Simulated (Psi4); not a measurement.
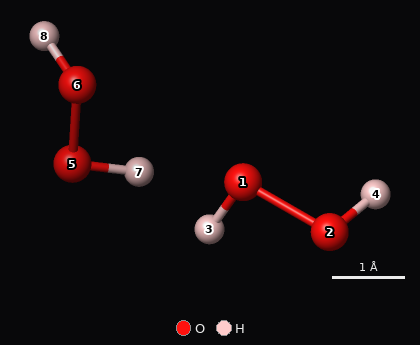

*The structure as given in the input (ball-and-stick view, seen at a tilt; atoms are numbered from 1 in the order of the input).*

# Interaction calculation, with input and output: H4O4 (part 1 of 2)

- system: H4O4
- method: SAPT0/jun-cc-pVDZ, RHF (Psi4 1.11)

**Input file (calc.py)**
```python
import psi4

psi4.set_memory('1600 MB')
psi4.set_num_threads(1)
psi4.set_output_file('h4o4.out', False)

geom = psi4.geometry("""
0 1
O     -0.486800    -0.581120     0.030600
O      0.048300     0.728380     0.206900
H      0.186400    -1.117020     0.467400
H      0.252100     0.969780    -0.704900
--
0 1
O      0.435470    -3.765600    -0.326980
O     -0.896570    -3.487340    -0.751760
H      0.917330    -3.037880    -0.738590
H     -1.067070    -4.239220    -1.332100
units angstrom
symmetry c1
no_reorient
no_com
""")

psi4.set_options({
    'basis': 'jun-cc-pVDZ',
    'reference': 'rhf',
    'scf_type': 'df',
    'freeze_core': 'true',
})

energy_value = psi4.energy("sapt0", molecule=geom)
print(f'total energy {energy_value:.8f} hartree = {energy_value * 27.211386:.5f} eV')
```

Launched with:
```bash
python calc.py
```

**What the program printed**
```
Psi4 1.11 release

   => Loading Basis Set <=

    Name: JUN-CC-PVDZ
    Role: ORBITAL
    Keyword: BASIS

   => Loading Basis Set <=

    Name: JUN-CC-PVDZ
    Role: ORBITAL
    Keyword: BASIS

  //>>>>>>>>>>>>>>>>>>>>>>>>>>>>>>>>>>>//
  //              Dimer HF             //
  //<<<<<<<<<<<<<<<<<<<<<<<<<<<<<<<<<<<//

   => Loading Basis Set <=

    Name: JUN-CC-PVDZ
    Role: ORBITAL
    Keyword: BASIS

         ---------------------------------------------------------
                                   SCF
                              RHF Reference
                        1 Threads,   1525 MiB Core
         ---------------------------------------------------------

  ==> Geometry <==

    Molecular point group: c1
    Full point group: C1

    Geometry (in Angstrom), charge = 0, multiplicity = 1:

       Center              X                  Y                   Z               Mass
    ------------   -----------------  -----------------  -----------------  -----------------
         O           -0.486800000000    -0.581120000000     0.030600000000    15.994914619570
         O            0.048300000000     0.728380000000     0.206900000000    15.994914619570
         H            0.186400000000    -1.117020000000     0.467400000000     1.007825032230
         H            0.252100000000     0.969780000000    -0.704900000000     1.007825032230
         O            0.435470000000    -3.765600000000    -0.326980000000    15.994914619570
         O           -0.896570000000    -3.487340000000    -0.751760000000    15.994914619570
         H            0.917330000000    -3.037880000000    -0.738590000000     1.007825032230
         H           -1.067070000000    -4.239220000000    -1.332100000000     1.007825032230

  Running in c1 symmetry.

  Rotational constants: A =      0.72213  B =      0.03509  C =      0.03381 [cm^-1]
  Rotational constants: A =  21648.96212  B =   1051.92166  C =   1013.74297 [MHz]
  Nuclear repulsion =  120.753356021149301

  Charge       = 0
  Multiplicity = 1
  Electrons    = 36
  Nalpha       = 18
  Nbeta        = 18

  ==> Algorithm <==

  SCF Algorithm Type is DF.
  DIIS enabled.
  MOM disabled.
  Fractional occupation disabled.
  Guess Type is SAD.
  Energy threshold   = 1.00e-08
  Density threshold  = 1.00e-08
  Integral threshold = 1.00e-12

  ==> Primary Basis <==

  Basis Set: JUN-CC-PVDZ
    Blend: JUN-CC-PVDZ
    Number of shells: 44
    Number of basis functions: 92
    Number of Cartesian functions: 96
    Spherical Harmonics?: true
    Max angular momentum: 2

   => Loading Basis Set <=

    Name: (JUN-CC-PVDZ AUX)
    Role: JKFIT
    Keyword: DF_BASIS_SCF

  ==> Integral Setup <==

  DFHelper Memory: AOs need 0.026 GiB; user supplied 1.118 GiB.
  SCF_SUBTYPE=INCORE selected. In-core MEM_DF algorithm will be used.
  Using in-core AOs.

  ==> MemDFJK: Density-Fitted J/K Matrices <==

    J tasked:                   Yes
    K tasked:                   Yes
    wK tasked:                   No
    Memory [MiB]:              1144
    Algorithm:                 Core
    Schwarz Cutoff:           1E-12
    Mask sparsity (%):       7.4197
    Fitting Condition:        1E-10

   => Auxiliary Basis Set <=

  Basis Set: (JUN-CC-PVDZ AUX)
    Blend: JUN-CC-PVDZ-JKFIT
    Number of shells: 144
    Number of basis functions: 408
    Number of Cartesian functions: 464
    Spherical Harmonics?: true
    Max angular momentum: 3

  Minimum eigenvalue in the overlap matrix is 1.3286237728E-03.
  Reciprocal condition number of the overlap matrix is 2.2428603382E-04.
    Using symmetric orthogonalization.

  ==> Pre-Iterations <==

  SCF Guess: Superposition of Atomic Densities via on-the-fly atomic UHF (no occupation information).

   -------------------------
    Irrep   Nso     Nmo
   -------------------------
     A         92      92
   -------------------------
    Total      92      92
   -------------------------

  ==> Iterations <==

                           Total Energy        Delta E     RMS |[F,P]|

   @DF-RHF iter SAD:  -300.12149011730850   -3.00121e+02   0.00000e+00
   @DF-RHF iter   1:  -301.48909999325599   -1.36761e+00   4.96338e-03 DIIS/ADIIS
   @DF-RHF iter   2:  -301.57802584103831   -8.89258e-02   1.74055e-03 DIIS/ADIIS
   @DF-RHF iter   3:  -301.58731271360455   -9.28687e-03   4.49308e-04 DIIS/ADIIS
   @DF-RHF iter   4:  -301.58824518339065   -9.32470e-04   1.13929e-04 DIIS/ADIIS
   @DF-RHF iter   5:  -301.58832906934435   -8.38860e-05   2.35262e-05 DIIS
   @DF-RHF iter   6:  -301.58833394945947   -4.88012e-06   1.30527e-05 DIIS
   @DF-RHF iter   7:  -301.58833491956091   -9.70101e-07   3.86374e-06 DIIS
   @DF-RHF iter   8:  -301.58833516955713   -2.49996e-07   1.46424e-06 DIIS
   @DF-RHF iter   9:  -301.58833521539816   -4.58410e-08   4.86707e-07 DIIS
   @DF-RHF iter  10:  -301.58833522049167   -5.09351e-09   1.00264e-07 DIIS
   @DF-RHF iter  11:  -301.58833522063725   -1.45576e-10   4.04836e-08 DIIS
   @DF-RHF iter  12:  -301.58833522064526   -8.01492e-12   1.31995e-08 DIIS
   @DF-RHF iter  13:  -301.58833522064697   -1.70530e-12   3.40151e-09 DIIS
  Energy and wave function converged.

  ==> Post-Iterations <==

    Orbital Energies [Eh]
    ---------------------

    Doubly Occupied:

       1A    -20.648102     2A    -20.644608     3A    -20.636523
       4A    -20.636081     5A     -1.502615     6A     -1.492134
       7A     -1.224547     8A     -1.214310     9A     -0.732928
      10A     -0.730615    11A     -0.716772    12A     -0.714375
      13A     -0.626018    14A     -0.614762    15A     -0.526808
      16A     -0.514186    17A     -0.492785    18A     -0.481809

    Virtual:

      19A      0.103987    20A      0.106115    21A      0.128570
      22A      0.160145    23A      0.172362    24A      0.190741
      25A      0.208727    26A      0.226694    27A      0.235162
      28A      0.248238    29A      0.254840    30A      0.266840
      31A      0.285560    32A      0.305024    33A      0.315113
      34A      0.332608    35A      0.357592    36A      0.370817
      37A      0.389810    38A      0.420083    39A      0.477435
      40A      0.497523    41A      0.956830    42A      0.970964
      43A      1.003049    44A      1.018670    45A      1.234169
      46A      1.261258    47A      1.293603    48A      1.298433
      49A      1.312807    50A      1.343388    51A      1.352998
      52A      1.394401    53A      1.401070    54A      1.424230
      55A      1.466202    56A      1.474774    57A      1.495398
      58A      1.503285    59A      1.535454    60A      1.588925
      61A      1.665978    62A      1.679946    63A      1.763842
      64A      1.812046    65A      2.007093    66A      2.085256
      67A      2.202439    68A      2.238522    69A      2.465964
      70A      2.473855    71A      2.484038    72A      2.493711
      73A      2.726349    74A      2.739261    75A      2.771207
      76A      2.779382    77A      2.855410    78A      2.869309
      79A      3.218433    80A      3.230007    81A      3.276647
      82A      3.287401    83A      3.462068    84A      3.474167
      85A      3.559271    86A      3.571743    87A      3.914368
      88A      3.950585    89A      3.975309    90A      4.001692
      91A      4.231216    92A      4.307417

    Final Occupation by Irrep:
              A
    DOCC [    18 ]
    NA   [    18 ]
    NB   [    18 ]

  @DF-RHF Final Energy:  -301.58833522064697

   => Energetics <=

    Nuclear Repulsion Energy =            120.7533560211493011
    One-Electron Energy =                -656.3834262100158412
    Two-Electron Energy =                 234.0417349682195152
    Total Energy =                       -301.5883352206469681

Computation Completed

Properties will be evaluated at   0.000000,   0.000000,   0.000000 [a0]

Properties computed using the SCF density matrix

 Multipole Moments:

 ------------------------------------------------------------------------------------
     Multipole            Electronic (a.u.)      Nuclear  (a.u.)        Total (a.u.)
 ------------------------------------------------------------------------------------

 L = 1.  Multiply by 2.5417464519 to convert [e a0] to [Debye]
 Dipole X            :         13.8781528          -13.0543037            0.8238492
 Dipole Y            :        121.1683773         -121.4522823           -0.2839051
 Dipole Z            :         15.9486914          -17.0795526           -1.1308612
 Magnitude           :                                                    1.4276472

 ------------------------------------------------------------------------------------

	total time  =          1 seconds =       0.02 minutes

  //>>>>>>>>>>>>>>>>>>>>>>>>>>>>>>>>>>>//
  //            Monomer A HF           //
  //<<<<<<<<<<<<<<<<<<<<<<<<<<<<<<<<<<<//

  ==> Geometry <==

    Molecular point group: c1
    Full point group: C1

    Geometry (in Angstrom), charge = 0, multiplicity = 1:

       Center              X                  Y                   Z               Mass
    ------------   -----------------  -----------------  -----------------  -----------------
         O           -0.486800000000    -0.581120000000     0.030600000000    15.994914619570
         O            0.048300000000     0.728380000000     0.206900000000    15.994914619570
         H            0.186400000000    -1.117020000000     0.467400000000     1.007825032230
         H            0.252100000000     0.969780000000    -0.704900000000     1.007825032230
      Gh(O)           0.435470000000    -3.765600000000    -0.326980000000    15.994914619570
      Gh(O)          -0.896570000000    -3.487340000000    -0.751760000000    15.994914619570
      Gh(H)           0.917330000000    -3.037880000000    -0.738590000000     1.007825032230
      Gh(H)          -1.067070000000    -4.239220000000    -1.332100000000     1.007825032230

  Running in c1 symmetry.

  Rotational constants: A =      0.72213  B =      0.03509  C =      0.03381 [cm^-1]
  Rotational constants: A =  21648.96212  B =   1051.92166  C =   1013.74297 [MHz]
  Nuclear repulsion =   37.283118773714371

  Charge       = 0
  Multiplicity = 1
  Electrons    = 18
  Nalpha       = 9
  Nbeta        = 9

  ==> Iterations <==

                           Total Energy        Delta E     RMS |[F,P]|

   @DF-RHF iter SAD:  -150.04915930237635   -1.50049e+02   0.00000e+00
   @DF-RHF iter   1:  -150.74665939231963   -6.97500e-01   3.48476e-03 DIIS/ADIIS
   @DF-RHF iter   2:  -150.79023317471956   -4.35738e-02   1.23743e-03 DIIS/ADIIS
   @DF-RHF iter   3:  -150.79491173841632   -4.67856e-03   3.15780e-04 DIIS/ADIIS
   @DF-RHF iter   4:  -150.79537483555478   -4.63097e-04   7.88682e-05 DIIS
   @DF-RHF iter   5:  -150.79541561003987   -4.07745e-05   1.42579e-05 DIIS
   @DF-RHF iter   6:  -150.79541795865177   -2.34861e-06   3.74000e-06 DIIS
   @DF-RHF iter   7:  -150.79541819713290   -2.38481e-07   1.51994e-06 DIIS
   @DF-RHF iter   8:  -150.79541824572019   -4.85873e-08   5.32868e-07 DIIS
   @DF-RHF iter   9:  -150.79541825184492   -6.12474e-09   1.78776e-07 DIIS
   @DF-RHF iter  10:  -150.79541825217925   -3.34325e-10   7.74338e-08 DIIS
   @DF-RHF iter  11:  -150.79541825222768   -4.84306e-11   1.04581e-08 DIIS
   @DF-RHF iter  12:  -150.79541825222870   -1.02318e-12   2.63863e-09 DIIS
  Energy and wave function converged.

  ==> Post-Iterations <==

    Final Occupation by Irrep:
              A
    DOCC [     9 ]
    NA   [     9 ]
    NB   [     9 ]

  @DF-RHF Final Energy:  -150.79541825222870

   => Energetics <=

    Nuclear Repulsion Energy =             37.2831187737143708
    One-Electron Energy =                -282.0363427162161543
    Two-Electron Energy =                  93.9578056902730765
    Total Energy =                       -150.7954182522287283

Computation Completed

Properties will be evaluated at   0.000000,   0.000000,   0.000000 [a0]

Properties computed using the SCF density matrix

 Multipole Moments:

 ------------------------------------------------------------------------------------
     Multipole            Electronic (a.u.)      Nuclear  (a.u.)        Total (a.u.)
 ------------------------------------------------------------------------------------
```

Timing: the Psi4 run behind this (8 atoms in its input) needed 5.7 s of wall time on one thread of Intel Xeon Platinum 8259CL (Skylake/Cascade Lake). The host was shared, so the time is rough.
